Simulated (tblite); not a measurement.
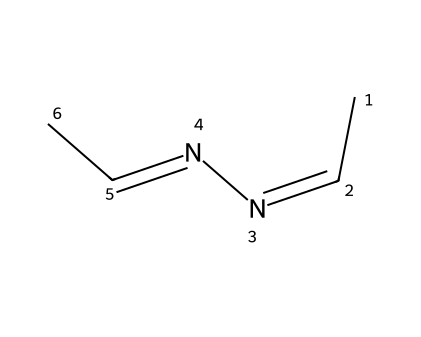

A structural formula, with wedges where it has stereocentres; small numbers name the atoms. The configuration is that of a computed structure (GFN2-xTB).

Assign CIP descriptors.

C2=N3: Z; N4=C5: E.

Cost: the GFN2-xTB harmonic vibrations run behind this (14 atoms in its input) took 0.28 s (wall time) on one thread of Arm Neoverse V1, with a peak memory of 0.18 GiB. The host was shared, so the time is rough.
